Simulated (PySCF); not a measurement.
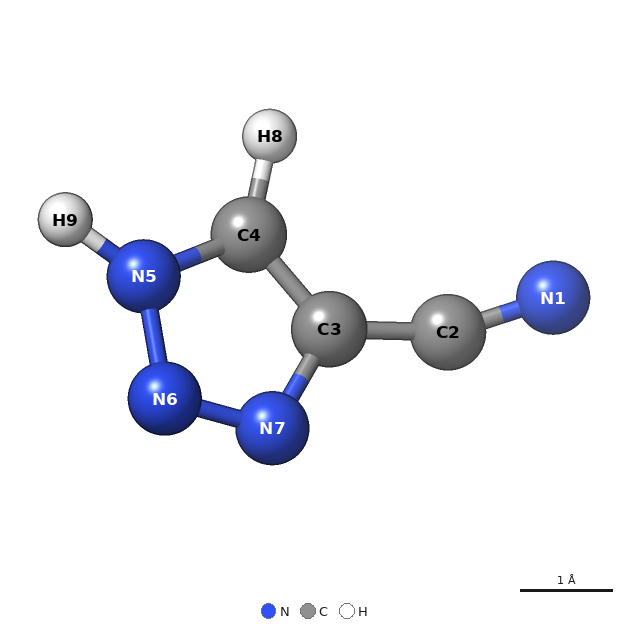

The view is orthographic, and the bar gives the scale. Geometry: a distorted geometry made from a computed GFN2-xTB structure, not a minimum.

Reconstruct the coordinates (Å) as seen: x to the right, y up, z towards the viewer, origin at the mean of the atomic positions.

```xyz
9
C3H2N4
N    3.01  -0.03  -0.70
C    1.86  -0.41  -0.59
C    0.57  -0.38  -0.16
C   -0.31   0.66  -0.30
N   -1.46   0.20   0.45
N   -1.23  -1.13   0.75
N   -0.05  -1.46   0.38
H   -0.08   1.73  -0.46
H   -2.31   0.82   0.63
```

Time and hardware: the PBE0/pcSseg-1 NMR shielding run behind this (9 atoms in its input) took 30 s on one thread (processor not recorded).
